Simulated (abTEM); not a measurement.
# GaCuSe₂ along [110]: contrast against defocus

GaCuSe₂ in the tetragonal space group I4̄2d, with a = 5.707 Å and c = 11.260 Å. Simulated picture (abTEM, multislice) for a parallel beam of 200 keV electrons through 16 Å of crystal, with a spherical aberration of −15 µm and a 35 mrad aperture. Underfocus counts as positive. On the right, the intensity at the marked columns in five pictures at separate settings of the focus.

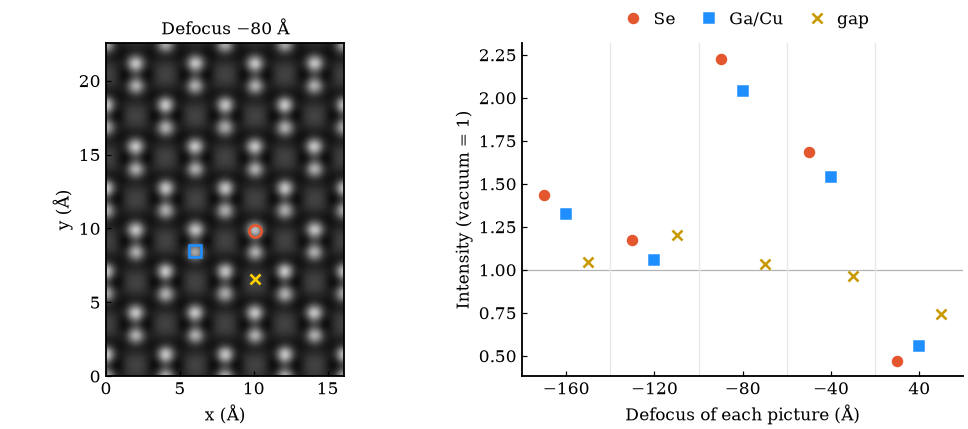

The Se column is dark at a defocus of 40 Å (0.47 of the vacuum level) and bright at −80 Å (2.23). Whether atoms look dark or bright is a matter of focus, which is why such pictures are read beside a simulation. In the picture shown, the darkest of these places is the gap between the columns (1.03) and the brightest the Se column (2.23).

The run (abTEM, HRTEM image, GaCuSe2) took 6.4 s on 1 thread of Intel Xeon Platinum 8488C (Sapphire Rapids), shared host.
